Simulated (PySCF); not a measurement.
**C3H9AlF3N (Al(NMe3)F3): density, localisation and related maps**

The calculation's input:

```
{"job": {"kind": "nmr", "xc": "PBE0", "basis": {"default": "pcSseg-1", "Al": "pcSseg-2"}}, "charge": 0, "multiplicity": 1}
Al     0.160953     0.233143    -1.807065
N     -0.014044    -0.020125     0.159680
C      0.632957     1.125659     0.816311
C     -1.450547    -0.070962     0.472652
C      0.652431    -1.283905     0.510413
H      0.559814     1.041949     1.913563
H      0.145937     2.049870     0.477840
H      1.688908     1.157470     0.515500
H     -1.920377     0.862763     0.135650
H     -1.904193    -0.907286    -0.075472
H     -1.611977    -0.200938     1.555892
H      0.174371    -2.101700    -0.045198
H      1.706289    -1.225692     0.207786
H      0.582363    -1.476257     1.594045
F      1.823523     0.254632    -1.987979
F     -0.628809     1.693167    -2.016620
F     -0.626140    -1.132357    -2.366729
```

Command:

```sh
OMP_NUM_THREADS=1 python probes_run.py task.json out
```

Geometry: PBE0-D3(BJ)/def2-SVP.

Theory: PBE0/pcSseg-1 Al:pcSseg-2, SCF density, gas phase, non-relativistic (PySCF).

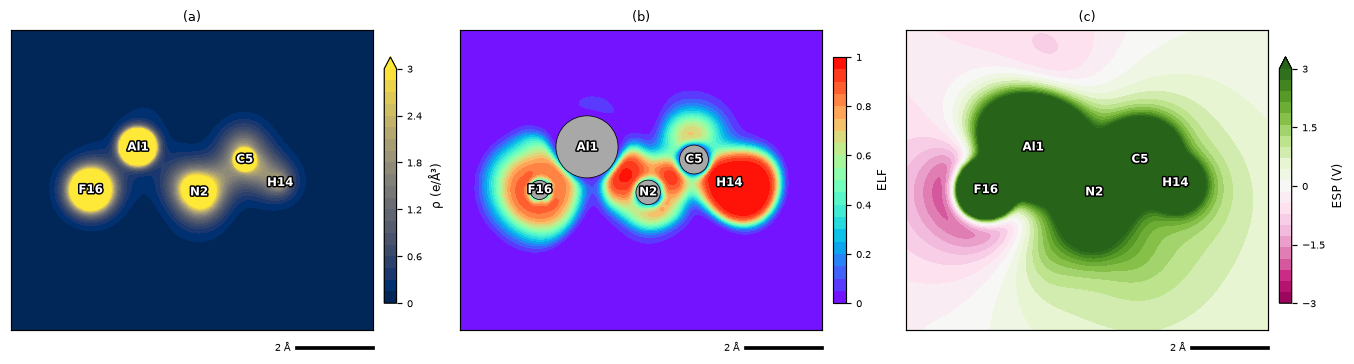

Figure 1. (a) electron density; (b) electron localisation function; (c) molecular electrostatic potential on the plane of atoms N2, C5 and H14. Grey discs cover the atomic cores in the ELF map.

Q: Interpret the plot.

A:
- Atoms in the plane: Al, N, C, H and F.
- C–N (1.47 Å): the density is about 1.9 e/Å³ at the midpoint; the ELF peaks at about 0.95 between the atoms: localised, covalent bonding.
- Al–F (1.67 Å): ρ at the midpoint is about 0.87 e/Å³; the ELF peaks at about 0.85 in the valence shell of F, 0.5 Å from its nucleus, and is about 0.35 at the midpoint.
- Al–N (1.99 Å): ρ at the midpoint is about 0.61 e/Å³; the ELF peaks at about 0.95 between the atoms; a shared but strongly polarised pair.
- C–H (1.10 Å): ρ at the midpoint is about 2 e/Å³; the ELF climbs to about 1 towards the hydrogen, as it does in any bond to H: an ordinary covalent bond to hydrogen.
- The ELF also peaks beside F16, away from the bonds: lone-pair regions.
- In this plane, outside the dense part of the molecule, the potential is most negative (−2.0 V) near F16.

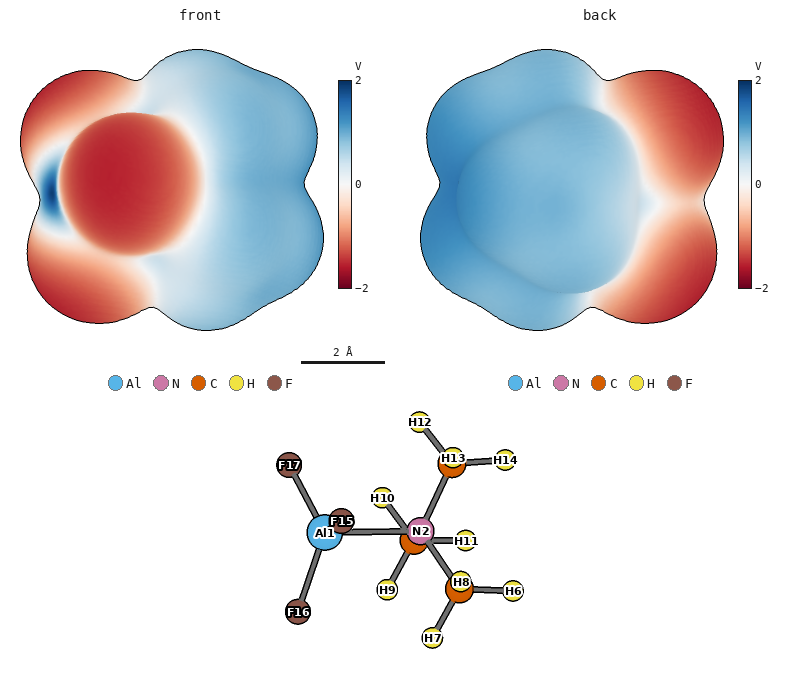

Figure 2. The molecular electrostatic potential painted on the density surface at 0.001 e/bohr³, seen from the front and from behind; the colour scale runs from red (negative) to blue (positive). The bare structure is drawn below in the same view.

Q: Which sites attract a positive test charge, and which a negative one?

A: A positive charge is drawn to the negative regions and a negative charge to the positive ones. The most negative region (about −1.5 V) lies over F15, F16 and F17, the most positive (about +1.4 V) over Al1, H6, H11 and H14.

Q: What dipole moment does the calculation give?

A: Its dipole moment is 6.10 D.

Timing: the PBE0/pcSseg-1 Al:pcSseg-2 NMR shielding run behind this (17 atoms in its input) took 70 s on one thread of Intel Xeon at 2.7 GHz, with a peak memory of 1 GiB. The host was shared with other jobs, which can slow a run.
